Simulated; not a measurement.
# Metal on semiconductor: SiC/GaN/HfN, part 6 of 6

Aim: where the metal's Fermi level sits in the semiconductor's gap in SiC/GaN/HfN, and what the stack passes. The semiconductor is SiC zinc blende(111), undoped, with its far face capped by hydrogen, and the metal is HfN rock salt(111), with GaN zinc blende(111) between them (whole bilayers). After relaxation the nearest pair at the metal is N–Ga at 1.88 Å, along the normal. The common net has a side of 3.097 Å, which strains the semiconductor by +0.0 %, the layer between by -3.7 % and the metal by -3.3 %, against typed lattice constants near PBE's. The first steps treat the bulk crystals alone.

PBE DFT, plane waves, PAW files (the session's first sound run).

So far, transmission at the Fermi level (a spin, zone mean): step 5 (T(E) from the semiconductor into the metal, atomic planes …) 4.2e-5; step 6 (34 atoms, atomic planes in the barrier 6, gap between the …) 6.6e-6. Also channels of the lower lead: step 5 0.0278.

**8. The first cell with another functional**

This step: PBEsol DFT, plane waves, PAW files; ballistic transmission by layer matching between semi-infinite leads.

System of this step: SiC/GaN/HfN. The cell holds 32 atoms: 7 C, 7 Si, 9 N, 2 Ga, 6 Hf and 1 H. Its edges and angles: a = 3.097 Å, b = 3.097 Å, c = 54.012 Å, α = 90.0°, β = 90.0°, γ = 120.0°. Regions: left electrode, 14 atoms (7 C and 7 Si); barrier, 4 atoms (2 N and 2 Ga); right electrode, 13 atoms (7 N and 6 Hf). Vacuum lies along c.

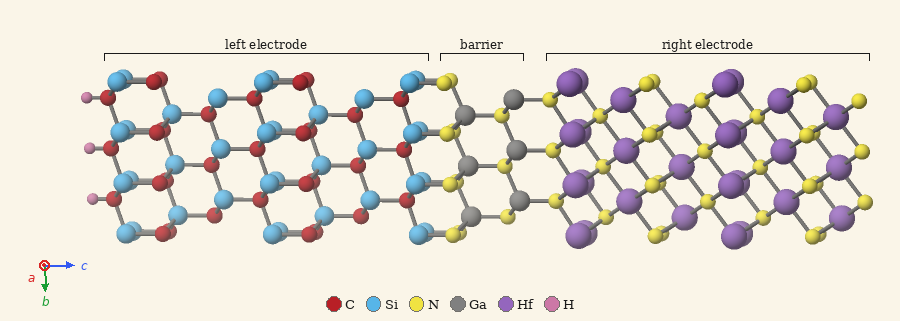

The cell of this step (carbon red, silicon blue, nitrogen yellow, gallium grey, hafnium purple, hydrogen pink). 1×3×1 cells are drawn. Some periodic images of atoms are drawn too.

The first cell is run again with another functional of like gap, which tests the alignment more than the gap.

Input file input.yaml:

```yaml
crystal:
  lattice:
    - [3.097, 0.0, 0.0]
    - [-1.5485, 2.6820806755, 0.0]
    - [0.0, 0.0, 54.0119493948]
  atoms:
    - { symbol: C, position: [0.66666667, 0.33333333, 0.1499668146] }
    - { symbol: Si, position: [0.0, 0.0, 0.1616699533] }
    - { symbol: C, position: [0.0, 0.0, 0.1967837219] }
    - { symbol: Si, position: [0.33333333, 0.66666667, 0.2084868606] }
    - { symbol: C, position: [0.33333333, 0.66666667, 0.2436006293] }
    - { symbol: Si, position: [0.66666667, 0.33333333, 0.255303768] }
    - { symbol: C, position: [0.66666667, 0.33333333, 0.2904175366] }
    - { symbol: Si, position: [0.0, 0.0, 0.3021206753] }
    - { symbol: C, position: [0.0, 0.0, 0.337234444] }
    - { symbol: Si, position: [0.33333333, 0.66666667, 0.3489375827] }
    - { symbol: C, position: [0.33333333, 0.66666667, 0.3840513514] }
    - { symbol: Si, position: [0.66666667, 0.33333333, 0.39575449] }
    - { symbol: C, position: [0.66666667, 0.33333333, 0.431079648] }
    - { symbol: Si, position: [0.0, 0.0, 0.4421700884] }
    - { symbol: "N", position: [0.0, 0.0, 0.4752188447] }
    - { symbol: Ga, position: [0.33333333, 0.66666667, 0.4897028473] }
    - { symbol: "N", position: [0.33333333, 0.66666667, 0.5248539774] }
    - { symbol: Ga, position: [0.66666667, 0.33333333, 0.5391471415] }
    - { symbol: "N", position: [0.66666667, 0.33333333, 0.5739740581] }
    - { symbol: Hf, position: [0.0, 0.0, 0.5955297845] }
    - { symbol: "N", position: [0.33333333, 0.66666667, 0.6190512857] }
    - { symbol: Hf, position: [0.66666667, 0.33333333, 0.644186062] }
    - { symbol: "N", position: [0.0, 0.0, 0.6693208384] }
    - { symbol: Hf, position: [0.33333333, 0.66666667, 0.6944556147] }
    - { symbol: "N", position: [0.66666667, 0.33333333, 0.7195903911] }
    - { symbol: Hf, position: [0.0, 0.0, 0.7447251674] }
    - { symbol: "N", position: [0.33333333, 0.66666667, 0.7698599438] }
    - { symbol: Hf, position: [0.66666667, 0.33333333, 0.7949947201] }
    - { symbol: "N", position: [0.0, 0.0, 0.8201294964] }
    - { symbol: Hf, position: [0.33333333, 0.66666667, 0.8452642728] }
    - { symbol: "N", position: [0.66666667, 0.33333333, 0.8703990491] }
    - { symbol: H, position: [0.66666667, 0.33333333, 0.1296009509] }
kpoints:
  mp_grid: { grid: [12, 12, 1] }
scf:
  occupations: { method: fermi_dirac, width: 0.1 }
  max_iter: 150
hamiltonian:
  xc: pbesol
efield:
  axis: 3
  dipole_correction: true
output:
  transmission:
    kmesh: [18, 18]
    e_range: [-2.5, 2.5]
    de: 0.05
    leads: [[5, 7], [24, 26]]
  dos: { projected: true, e_range: [-6, 5], de: 0.05 }
  write_potential: true
  write_density: true
  volumetric_format: npy
```

Command:

```sh
dft run input.yaml --threads 4 --pin off --max-ram 16384MiB --backend cpu --events-out ev --progress --plain --runs-dir out
```

Numbers of over 12 decimals in the logs are rounded to 6 here.

What it wrote:

```text
[...]
Crystal: 32 atoms, lattice volume = 448.645 Å³
Basis set: ecut = 420 eV, 8701 PW (Γ)
Bands: 174, of which v1, the nominal top of the filled ones, is band 142 counted from 1 (141 counted from 0)
Symmetry: 6 space group operations
[...]
k-points: 19 of 144 (time reversal used)
[...]
SCF iter   1: F=—  HF=-110600.852573 eV  |F-HF|=—  |Δ(HF+E_count)|=         —  Δρ=1.39e-2  dr2=5.67e1  ethr=1.77e-3  p=-0.166 e·Å  D=-6.68e-2 V/Å  ΔV_dip=3.61 eV  dr2_dipole=7.66e1  V_vac-E_F(+/−)=7.83/4.25 eV  ⟨swp⟩=6.8  Hψ=14382  notcnv=0  defer=217
[...]
SCF iter  19: F=-110600.188788 eV  HF=-110600.188789 eV  |F-HF|=1.17e-7  |Δ(HF+E_count)|=   3.17e-9  Δρ=5.31e-7  dr2=5.74e-8  ethr=3.52e-11  p=-0.249 e·Å  D=-1.01e-1 V/Å  ΔV_dip=5.43 eV  dr2_dipole=6.23e-8  V_vac-E_F(+/−)=8.24/2.81 eV  ⟨swp⟩=17.6  Hψ=16434  notcnv=0
[...]
SCF 1 converged in 19 iterations: F = -110600.188788 eV  dr2 = 5.74e-8
[...]
transmission: 155 of 1517 steps passed
transmission: 307 of 1517 steps passed
[...]
transmission: 1517 of 1517 steps passed
[...]
SCF converged after 19 iterations
Free energy (F): -110600.188788 eV
[...]
Internal energy: -110600.015342 eV  (E = F + TS)
E sigma→0 (E₀):  -110600.102065 eV
Entropy (-TS):   -0.173447 eV (-5.420 meV/atom)
Fermi energy:    10.687616 eV
Dipole field:    D = -0.100303 V/Å  (p = -0.248688 e·Å, saw-weighted, corrected)
Work function:   Φ+ = 8.2367 eV   Φ− = 2.8194 eV
[...]
--- Band table (eV; the first three rows and the last of 19) ---
  k-point 0: bands = [... 138 lower, 10.1629, 10.5303, 10.5303, 10.9010, 11.0272, 11.0272, 11.4503, 11.5968, ... 28 higher]
  k-point 1: bands = [... 138 lower, 10.0187, 10.4736, 10.5258, 10.7479, 11.1155, 11.1820, 11.3602, 11.7840, ... 28 higher]
  k-point 2: bands = [... 138 lower, 9.4518, 9.9777, 10.5191, 10.5277, 11.0589, 11.4206, 11.7070, 11.8411, ... 28 higher]
  k-point 18: bands = [... 138 lower, 9.8102, 9.8344, 11.7347, 11.7984, 11.8445, 12.2946, 12.3649, 12.7342, ... 28 higher]
--- Transmission ---
  basis      : 73 plane waves across, 41 finite elements along
  points     : 37, standing for a mesh of 18 x 18
[...]
channels       : 2.777778e-2 a spin
[...]
slowest decay  : 0.0590 /Å at (0.4444, 0.0556)
[...]
channels       : 1.185185e0 a spin
[...]
slowest decay  : 0.4011 /Å at (0.3333, 0.3333)
  junction   : crystal 0 to crystal 1, 16.95 to 37.68 Å
    transmission   : 4.765247e-5 a spin
[...]
```

The job ended after 3.1 min (4 threads of Arm Neoverse V2, shared host; peak memory 2.9 GiB).

This step gave:

| Item | Value |
| --- | --- |
| free energy | -110600.1888 eV |
| Fermi energy | 10.69 eV |
| transmission at the Fermi level (a spin, zone mean) | 4.77e-5 |
| potential step in the lower lead | 129.7 meV |
| potential step in the upper lead | 91.3 meV |

One spin. Transmission, zone mean against energy, zero at the Fermi level:

| energy (eV) | transmission, zone mean |
| --- | --- |
| -2.5000 | 0.00125 |
| -2.2500 | 3.4e-4 |
| -2.0000 | 9.7e-5 |
| -1.7500 | 0 |
| -1.5000 | 0 |
| -1.2500 | 0 |
| -1.0000 | 0 |
| -0.7500 | 0 |
| -0.5000 | 0 |
| -0.2500 | 0 |
| 0.0000 | 4.8e-5 |
| 0.2500 | 1.1e-4 |
| 0.5000 | 3.5e-4 |
| 0.7500 | 5.6e-4 |
| 1.0000 | 0.00149 |
| 1.2500 | 0.00306 |
| 1.5000 | 0.00973 |
| 1.7500 | 0.0247 |
| 2.0000 | 0.0692 |
| 2.2500 | 0.183 |
| 2.5000 | 0.341 |

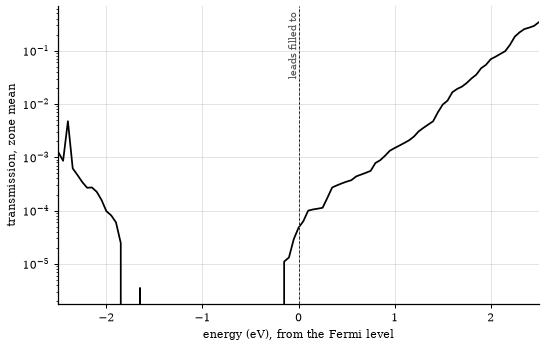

Transmission, zone mean, plotted against energy.

One spin. Open channels, zone mean against energy, zero at the Fermi level:

| energy (eV) | lower lead | upper lead |
| --- | --- | --- |
| -2.5000 | 1.10 | 0.287 |
| -2.2500 | 0.75 | 0.324 |
| -2.0000 | 0.472 | 0.417 |
| -1.7500 | 0.324 | 0.528 |
| -1.5000 | 0.0648 | 0.620 |
| -1.2500 | 0 | 0.694 |
| -1.0000 | 0 | 0.864 |
| -0.7500 | 0 | 0.957 |
| -0.5000 | 0 | 1.03 |
| -0.2500 | 0 | 1.05 |
| 0.0000 | 0.0278 | 1.19 |
| 0.2500 | 0.0648 | 1.35 |
| 0.5000 | 0.139 | 1.46 |
| 0.7500 | 0.176 | 1.56 |
| 1.0000 | 0.306 | 1.59 |
| 1.2500 | 0.343 | 1.57 |
| 1.5000 | 0.472 | 1.74 |
| 1.7500 | 0.528 | 1.70 |
| 2.0000 | 0.602 | 1.59 |
| 2.2500 | 0.75 | 1.86 |
| 2.5000 | 0.898 | 2.21 |

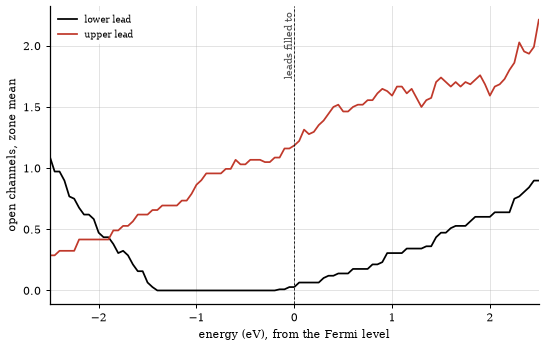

Open channels, zone mean against energy.

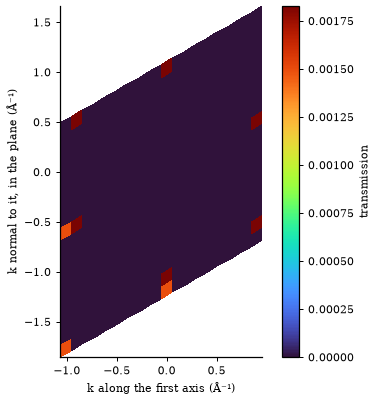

Transmission over k1 and k2. At 0.0000 eV from the Fermi level.

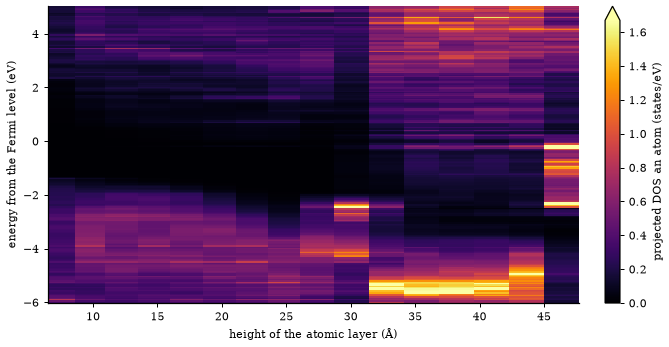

Projected DOS an atom over height of the atomic layer and energy from the Fermi level. Layers: H C Si C Si C Si C Si C Si C Si C Si N Ga N Ga N Hf N Hf N Hf N Hf N Hf N Hf N; projections on atoms miss part of the total, and the computed bands can run out at the top of the range; a column is the mean of 2 neighbouring layers, the last of those left over.

The semiconductor's channels close between -1.45 and -0.15 eV. In the worse lead the potential repeats within 130 meV, which the program flags as too much for a lead, so a field runs through the lead, as a polar stacking gives, or the lead is short. At one or more of this run's solves the program warned of density in the dipole ramp over its bound, where dipole, forces and levels can be off.

**9. A check of the settings**

This step: PBE DFT, plane waves, PAW files; ballistic transmission by layer matching between semi-infinite leads; changed: output.transmission.kmesh = [4, 4].

It is meant to test whether the mesh across the current is converged. Where the input is shown as a difference, that is against the step before, not the twin.

Edit input.yaml of step 8 so:

```diff
@@ -44,3 +44,3 @@
 hamiltonian:
-  xc: pbesol
+  xc: pbe
 efield:
@@ -50,3 +50,3 @@
   transmission:
-    kmesh: [18, 18]
+    kmesh: [4, 4]
     e_range: [-2.5, 2.5]
```

What it wrote:

```text
[...]
Crystal: 32 atoms, lattice volume = 448.645 Å³
Basis set: ecut = 420 eV, 8701 PW (Γ)
Bands: 174, of which v1, the nominal top of the filled ones, is band 142 counted from 1 (141 counted from 0)
Symmetry: 6 space group operations
[...]
k-points: 19 of 144 (time reversal used)
[...]
SCF iter   1: F=—  HF=-111596.343617 eV  |F-HF|=—  |Δ(HF+E_count)|=         —  Δρ=1.24e-2  dr2=3.66e1  ethr=1.77e-3  p=-0.166 e·Å  D=-6.68e-2 V/Å  ΔV_dip=3.61 eV  dr2_dipole=4.74e1  V_vac-E_F(+/−)=7.75/4.17 eV  ⟨swp⟩=6.8  Hψ=14451  notcnv=0  defer=216
[...]
SCF iter  16: F=-111595.777910 eV  HF=-111595.777910 eV  |F-HF|=7.75e-8  |Δ(HF+E_count)|=   1.84e-8  Δρ=2.06e-6  dr2=5.88e-8  ethr=3.52e-11  p=-0.251 e·Å  D=-1.01e-1 V/Å  ΔV_dip=5.47 eV  dr2_dipole=3.61e-8  V_vac-E_F(+/−)=8.20/2.73 eV  ⟨swp⟩=18.4  Hψ=19272  notcnv=0
[...]
SCF 1 converged in 16 iterations: F = -111595.777910 eV  dr2 = 5.88e-8
[...]
transmission: 20 of 164 steps passed
transmission: 36 of 164 steps passed
[...]
transmission: 164 of 164 steps passed
[...]
SCF converged after 16 iterations
Free energy (F): -111595.777910 eV
[...]
Internal energy: -111595.604395 eV  (E = F + TS)
E sigma→0 (E₀):  -111595.691152 eV
Entropy (-TS):   -0.173515 eV (-5.422 meV/atom)
Fermi energy:    10.841684 eV
Dipole field:    D = -0.101470 V/Å  (p = -0.251581 e·Å, saw-weighted, corrected)
Work function:   Φ+ = 8.2081 eV   Φ− = 2.7278 eV
[...]
--- Band table (eV; the first three rows and the last of 19) ---
  k-point 0: bands = [... 138 lower, 10.3204, 10.6846, 10.6846, 11.0557, 11.1890, 11.1890, 11.5821, 11.7593, ... 28 higher]
  k-point 1: bands = [... 138 lower, 10.1798, 10.6282, 10.6801, 10.9015, 11.2736, 11.3454, 11.5107, 11.9177, ... 28 higher]
  k-point 2: bands = [... 138 lower, 9.6182, 10.1394, 10.6734, 10.6838, 11.2100, 11.5801, 11.8709, 11.9858, ... 28 higher]
  k-point 18: bands = [... 138 lower, 9.9866, 9.9893, 11.8815, 11.9464, 11.9932, 12.4412, 12.5127, 12.8835, ... 28 higher]
--- Transmission ---
  basis      : 73 plane waves across, 41 finite elements along
  points     : 4, standing for a mesh of 4 x 4
[...]
channels       : 1.875000e-1 a spin
[...]
slowest decay  : 0.2521 /Å at (0.0000, 0.0000)
[...]
channels       : 1.500000e0 a spin
[...]
junction   : crystal 0 to crystal 1, 16.95 to 37.68 Å
    transmission   : 2.486158e-4 a spin
[...]
```

Wall time 2 min (4 threads); peak memory 2.9 GiB.

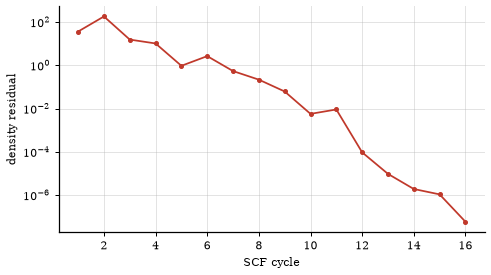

Residual by cycle in this run.

The run finished with changed settings (output.transmission.kmesh = [4, 4]); it serves as a test.

The mean transmission between -2.50 and +2.50 eV is 0.0511 against 0.0224 in the twin: a factor of 2.3, at 0.66 times the CPU time.

The two runs compared:

| quantity | this run | sound run | difference |
| --- | --- | --- | --- |
| transmission at the Fermi level (a spin, zone mean) | 2.486e-4 | 4.171e-5 | 2.1e-4 |
| channels of the lower lead | 0.1875 | 0.027778 | 0.160 |
| channels of the upper lead | 1.5 | 1.1852 | 0.315 |

The two runs differ clearly in the channels of the lower lead: 0.188 against 0.0278.

**10. Outcome**

| Property | Result |
| --- | --- |
| valence edge of the semiconductor lead against the Fermi level, 4 planes | -1.55 eV |
| conduction edge of the semiconductor lead against the Fermi level, 4 planes | -0.15 eV |
| valence edge of the semiconductor lead against the Fermi level, 6 planes | -1.55 eV |
| conduction edge of the semiconductor lead against the Fermi level, 6 planes | -0.15 eV |
| valence edge of the semiconductor lead against the Fermi level, PBEsol | -1.45 eV |
| conduction edge of the semiconductor lead against the Fermi level, PBEsol | -0.15 eV |

The metal's Fermi level lies inside the conduction band of the semiconductor (edges at -1.55 and -0.15 eV), so no Schottky barrier is left for electrons in the semiconductor, and the layer between limits the current. The edges are read from the typed mesh and energy grid, to 0.05 eV at best; the semiconductor's potential still steps by 130 meV a period, so they depend on where the lead is cut. Adding 2 atomic planes to the layer under the metal moves the conduction edge by +0.00 eV, about one grid step or less. PBEsol moves the edges to -1.45 and -0.15 eV, 1.30 eV apart on the grid against 1.40 eV. The semiconductor is undoped and only a few nanometres thick, with its far face capped by hydrogen. A semilocal functional narrows gaps, and the two barriers add up to the gap, so their sum is too small. No spin-orbit coupling, phonons, disorder or image charges enter; the interfaces are ordered, one cell wide and lattice-matched by strain. Semilocal gaps are too small, which can bring a band edge of the barrier nearer to the Fermi level than it is.

[Logs are printed without paths, hosts, clocks, repeated set-up lines and the standing remarks that a program may print on its own settings, such as how far it seeks lower states.]

[Hosts, paths, dates, database ids (printed as entryN), source tags and the programs' standing remarks are cut or masked in the printed files.]
